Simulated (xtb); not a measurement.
## Geometry relaxation of CH$_{4}$OSn (part 1 of 4)

- system: CH$_{4}$OSn
- method: GFN1-xTB (xtb 6.7.1 later snapshot)

The geometry comes from this level: GFN2-xTB.

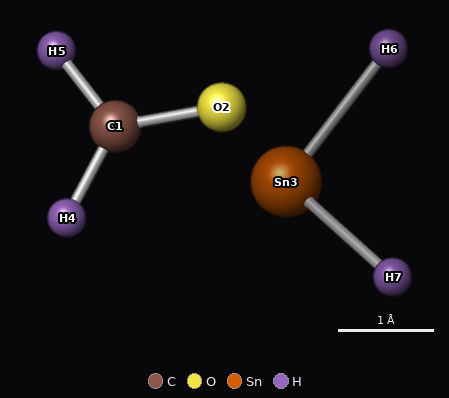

*The structure as given in the input (ball-and-stick view, seen at a tilt; atoms are numbered from 1 in the order of the input). Sticks mark near contacts.*

Bond lengths as drawn: C–H 1.10 Å, C–O 1.21 Å and H–Sn 1.78 Å.

### Input (geom.xyz)
```
7

C     -0.92549    -0.68305    -0.58676
O     -0.35319    -1.00967     0.42581
Sn     0.88560     1.27218     0.09539
H     -0.57410    -0.98090    -1.58465
H     -1.89243    -0.15927    -0.57232
H      0.56519     1.33270     1.84293
H      2.29441     0.22802     0.37961
```

Command:
```bash
xtb geom.xyz --gfn1 --ohess vtight > out.txt 2> xtb.err
```

### What the program printed
```
* xtb version 6.7.1
   ID    Z sym.   atoms
    1    6 C      1
    2    8 O      2
    3   50 Sn     3
    4    1 H      4-7

           -------------------------------------------------
          |                Calculation Setup                |
           -------------------------------------------------

          program call               : xtb geom.xyz --gfn1 --ohess vtight
          coordinate file            : geom.xyz
          omp threads                :                     1

molecular fragmentation (1/2 indicates fragments):
1111212
# atoms in fragment 1/2:     5     2
 fragment masses (1/2) :      148.74        2.02
CMA distance (Bohr)    :   1.748
constraining FC (au)   :  0.0500
########################################################################
[WARNING] Please study the warnings concerning your input carefully
-1- prog_main_parseArguments: The use of '--gfn1' is discouraged, please use '--gfn 1' next time
########################################################################

           -------------------------------------------------
          |                 G F N 1 - x T B                 |
           -------------------------------------------------

      * Hamiltonian:
        H0-scaling (s, p, d)           1.850000    2.250000    2.000000
        zeta-weighting                 0.000000
      * Dispersion:
        s8                             2.400000
        a1                             0.630000
        a2                             5.000000
        s9                             0.000000
      * Repulsion:
        kExp                           1.500000
        rExp                           1.000000
      * Coulomb:
        alpha                          2.000000
        third order                    atomic
        anisotropic                    false
      * Halogen bond correction:
        rad-scale                      1.300000
        damping                        0.440000

          ...................................................
          :                      SETUP                      :
          :.................................................:
          :  # basis functions                  26          :
          :  # atomic orbitals                  25          :
          :  # shells                           15          :
          :  # electrons                        18          :
          :  # halogen bonds                     0          :
          :  max. iterations                   250          :
          :  Hamiltonian                  GFN1-xTB          :
          :  restarted?                      false          :
          :  GBSA solvation                  false          :
          :  PC potential                    false          :
          :  electronic temp.          300.0000000     K    :
          :  accuracy                    1.0000000          :
          :  -> integral cutoff          0.2500000E+02      :
          :  -> integral neglect         0.1000000E-07      :
          :  -> SCF convergence          0.1000000E-05 Eh   :
          :  -> wf. convergence          0.2000000E-04 e    :
          :  Broyden damping             0.4000000          :
          :  net charge                          0          :
          :  unpaired electrons                  0          :
          ...................................................

 iter      E             dE          RMSdq      gap      omega  full diag
   1    -11.3839644 -0.113840E+02  0.531E+00    3.48       0.0  T
   2    -11.4803527 -0.963882E-01  0.303E+00    3.15       1.0  T
   3    -11.4835071 -0.315440E-02  0.164E+00    2.53       1.0  T
   4    -11.4833953  0.111728E-03  0.211E-01    2.36       1.0  T
   5    -11.4836516 -0.256296E-03  0.845E-02    2.54       1.0  T
   6    -11.4836768 -0.251773E-04  0.340E-02    2.48       1.1  T
   7    -11.4836861 -0.930559E-05  0.322E-03    2.51      11.7  T
   8    -11.4836861 -0.190171E-07  0.215E-03    2.51      17.6  T
   9    -11.4836862 -0.231343E-07  0.126E-03    2.51      30.1  T
  10    -11.4836862 -0.117221E-07  0.441E-06    2.51    8564.3  T
  11    -11.4836862  0.428102E-12  0.901E-06    2.51    4193.0  T

   *** convergence criteria satisfied after 11 iterations ***

         #    Occupation            Energy/Eh            Energy/eV
      -------------------------------------------------------------
         1        2.0000           -0.9188323             -25.0027
       ...           ...                  ...                  ...
         3        2.0000           -0.6753591             -18.3775
         4        2.0000           -0.6313325             -17.1794
         5        2.0000           -0.5985041             -16.2861
         6        2.0000           -0.5863600             -15.9557
         7        2.0000           -0.4705535             -12.8044
         8        2.0000           -0.4404777             -11.9860
         9        2.0000           -0.4150285             -11.2935 (HOMO)
        10                         -0.3229290              -8.7873 (LUMO)
        11                         -0.2456734              -6.6851
        12                         -0.1808689              -4.9217
        13                         -0.1435232              -3.9055
        14                         -0.1124615              -3.0602
       ...                                ...                  ...
        25                          0.8627101              23.4755
      -------------------------------------------------------------
                  HL-Gap            0.0920995 Eh            2.5062 eV
             Fermi-level           -0.3689788 Eh          -10.0404 eV

 SCC (total)                   0 d,  0 h,  0 min,  0.004 sec
 SCC setup                      ...        0 min,  0.000 sec (  1.556%)
 Dispersion                     ...        0 min,  0.000 sec (  0.616%)
 classical contributions        ...        0 min,  0.000 sec (  0.176%)
 integral evaluation            ...        0 min,  0.001 sec ( 21.615%)
 iterations                     ...        0 min,  0.002 sec ( 39.112%)
 molecular gradient             ...        0 min,  0.001 sec ( 34.739%)
 printout                       ...        0 min,  0.000 sec (  1.874%)

         :::::::::::::::::::::::::::::::::::::::::::::::::::::
         ::                     SUMMARY                     ::
         :::::::::::::::::::::::::::::::::::::::::::::::::::::
         :: total energy             -11.411023728723 Eh    ::
         :: gradient norm              0.024686176640 Eh/a0 ::
         :: HOMO-LUMO gap              2.506155581927 eV    ::
         ::.................................................::
         :: SCC energy               -11.483686176871 Eh    ::
         :: -> electrostatic           0.044297327349 Eh    ::
         :: repulsion energy           0.074409955268 Eh    ::
         :: dispersion energy         -0.001747507120 Eh    ::
         :: halogen bond corr.         0.000000000000 Eh    ::
         :: add. restraining           0.000000000000 Eh    ::
         :: total charge               0.000000000000 e     ::
         :::::::::::::::::::::::::::::::::::::::::::::::::::::

      -----------------------------------------------------------
     |                   =====================                   |
     |                        A N C O P T                        |
     |                   =====================                   |
     |               Approximate Normal Coordinate               |
     |                Rational Function Optimizer                |
      -----------------------------------------------------------

          ...................................................
          :                      SETUP                      :
          :.................................................:
          :   optimization level         verytight          :
          :   max. optcycles                   200          :
          :   ANC micro-cycles                  20          :
          :   degrees of freedom                15          :
          :.................................................:
          :   RF solver                   davidson          :
          :   write xtbopt.log                true          :
          :   linear?                        false          :
          :   energy convergence         0.1000000E-06 Eh   :
          :   grad. convergence          0.2000000E-03 Eh/α :
          :   maximum RF displ.          1.0000000          :
          :   Hlow (freq-cutoff)         0.1000000E-01      :
          :   Hmax (freq-cutoff)         5.0000000          :
          :   S6 in model hess.         20.0000000          :
          ...................................................

generating ANC from exact Hessian ...
Using Lindh-Hessian (1995)
 Shifting diagonal of input Hessian by    9.7009676559444303E-003
 Lowest  eigenvalues of input Hessian
    0.000000    0.000000    0.000000    0.000000    0.000000    0.000000
    0.010000    0.010363    0.010410    0.011359    0.011936    0.013335
    0.026173    0.041840    0.127988    0.128927    0.200734    0.278218
 Highest eigenvalues
    0.128927    0.200734    0.278218    0.525924    1.258289    2.165804

........................................................................
.............................. CYCLE    1 ..............................
........................................................................

 iter      E             dE          RMSdq      gap      omega  full diag
   1    -11.4836862 -0.114837E+02  0.133E-07    2.51       0.0  T
   2    -11.4836862 -0.355271E-14  0.772E-08    2.51  100000.0  T
   3    -11.4836862 -0.532907E-14  0.368E-08    2.51  100000.0  T
     SCC iter.                  ...        0 min,  0.001 sec
     gradient                   ...        0 min,  0.001 sec
 * total energy  :   -11.4110237 Eh     change       -0.6021850E-12 Eh
   gradient norm :     0.0246862 Eh/α   predicted     0.0000000E+00 (-100.00%)
   displ. norm   :     0.4829849 α      lambda       -0.1138504E-01
   maximum displ.:     0.4382711 α      in ANC's #8, #6, #4, ...

........................................................................
.............................. CYCLE    2 ..............................
........................................................................

 iter      E             dE          RMSdq      gap      omega  full diag
   1    -11.4882693 -0.114883E+02  0.168E-01    2.55       0.0  T
   2    -11.4885719 -0.302623E-03  0.893E-02    2.69       1.0  T
   3    -11.4886055 -0.335678E-04  0.294E-02    2.67       1.3  T
   4    -11.4886061 -0.638281E-06  0.101E-02    2.66       3.7  T
   5    -11.4886062 -0.496743E-07  0.327E-03    2.67      11.6  T
   6    -11.4886062 -0.576185E-08  0.489E-04    2.66      77.2  T
   7    -11.4886062 -0.709280E-09  0.479E-05    2.66     788.5  T
   8    -11.4886062 -0.223785E-10  0.933E-06    2.66    4051.2  T
     SCC iter.                  ...        0 min,  0.001 sec
     gradient                   ...        0 min,  0.001 sec
 * total energy  :   -11.4174027 Eh     change       -0.6378964E-02 Eh
   gradient norm :     0.0300938 Eh/α   predicted    -0.7020433E-02 (  10.06%)
   displ. norm   :     0.4677059 α      lambda       -0.5253050E-02
   maximum displ.:     0.3792818 α      in ANC's #3, #7, #2, ...

........................................................................
.............................. CYCLE    3 ..............................
........................................................................

 iter      E             dE          RMSdq      gap      omega  full diag
   1    -11.4833814 -0.114834E+02  0.527E-01    2.61       0.0  T
   2    -11.4862715 -0.289009E-02  0.234E-01    2.95       1.0  T
   3    -11.4866944 -0.422921E-03  0.574E-02    2.86       1.0  T
   4    -11.4866976 -0.312810E-05  0.154E-02    2.86       2.4  T
   5    -11.4866981 -0.484826E-06  0.762E-03    2.86       5.0  T
   6    -11.4866981 -0.394046E-07  0.993E-04    2.86      38.1  T
   7    -11.4866981 -0.941961E-08  0.542E-04    2.86      69.8  T
   8    -11.4866981 -0.330107E-08  0.511E-05    2.86     738.9  T
   9    -11.4866981 -0.216218E-10  0.107E-05    2.86    3520.3  T
     SCC iter.                  ...        0 min,  0.001 sec
     gradient                   ...        0 min,  0.001 sec
 * total energy  :   -11.4183051 Eh     change       -0.9024095E-03 Eh
   gradient norm :     0.0437131 Eh/α   predicted    -0.3201075E-02 ( 254.73%)
   displ. norm   :     0.4730497 α      lambda       -0.7603669E-02
   maximum displ.:     0.3278838 α      in ANC's #3, #6, #2, ...

........................................................................
.............................. CYCLE    4 ..............................
........................................................................

 iter      E             dE          RMSdq      gap      omega  full diag
   1    -11.4871280 -0.114871E+02  0.104E-01    2.74       0.0  T
   2    -11.4871398 -0.118429E-04  0.438E-02    2.73       1.0  T
   3    -11.4871402 -0.398902E-06  0.200E-02    2.73       1.9  T
   4    -11.4871405 -0.279426E-06  0.380E-03    2.73      10.0  T
   5    -11.4871405 -0.168276E-07  0.675E-04    2.73      56.0  T
   6    -11.4871405 -0.403690E-08  0.121E-04    2.73     311.4  T
   7    -11.4871405 -0.512888E-10  0.111E-05    2.73    3397.3  T
     SCC iter.                  ...        0 min,  0.001 sec
     gradient                   ...        0 min,  0.001 sec
 * total energy  :   -11.4187232 Eh     change       -0.4180957E-03 Eh
   gradient norm :     0.0246168 Eh/α   predicted    -0.4652587E-02 (1012.80%)
   displ. norm   :     0.2277180 α      lambda       -0.3597661E-02
   maximum displ.:     0.1480925 α      in ANC's #3, #4, #8, ...

........................................................................
.............................. CYCLE    5 ..............................
........................................................................

 iter      E             dE          RMSdq      gap      omega  full diag
   1    -11.4891427 -0.114891E+02  0.138E-01    2.90       0.0  T
   2    -11.4891874 -0.447728E-04  0.528E-02    2.87       1.0  T
   3    -11.4891906 -0.318770E-05  0.192E-02    2.88       2.0  T
   4    -11.4891917 -0.106631E-05  0.589E-03    2.88       6.4  T
   5    -11.4891917 -0.146710E-07  0.453E-04    2.88      83.4  T
   6    -11.4891917 -0.320055E-09  0.125E-04    2.88     302.0  T
   7    -11.4891917 -0.419611E-10  0.928E-06    2.88    4072.8  T
     SCC iter.                  ...        0 min,  0.001 sec
     gradient                   ...        0 min,  0.001 sec
 * total energy  :   -11.4202831 Eh     change       -0.1559948E-02 Eh
   gradient norm :     0.0083378 Eh/α   predicted    -0.1892109E-02 (  21.29%)
   displ. norm   :     0.2683844 α      lambda       -0.1169685E-02
   maximum displ.:     0.1660076 α      in ANC's #6, #3, #4, ...

........................................................................
.............................. CYCLE    6 ..............................
........................................................................

 iter      E             dE          RMSdq      gap      omega  full diag
   1    -11.4898157 -0.114898E+02  0.890E-02    2.80       0.0  T
   2    -11.4898260 -0.103399E-04  0.317E-02    2.79       1.2  T
   3    -11.4898266 -0.572504E-06  0.970E-03    2.79       3.9  T
   4    -11.4898267 -0.957536E-07  0.385E-03    2.79       9.8  T
   5    -11.4898267 -0.176720E-07  0.264E-04    2.79     143.3  T
   6    -11.4898267 -0.164466E-09  0.315E-05    2.79    1199.9  T
   7    -11.4898267 -0.103029E-11  0.832E-06    2.79    4544.9  T
     SCC iter.                  ...        0 min,  0.001 sec
     gradient                   ...        0 min,  0.001 sec
 * total energy  :   -11.4200878 Eh     change        0.1953297E-03 Eh
   gradient norm :     0.0163792 Eh/α   predicted    -0.6269660E-03 (-420.98%)
   displ. norm   :     0.1344716 α      lambda       -0.1048136E-02
   maximum displ.:     0.0914777 α      in ANC's #4, #8, #6, ...
```

Cost: the xtb run behind this (7 atoms in its input) took 0.2 s (wall time) on one thread of Arm Neoverse V1. The host was shared with other jobs.
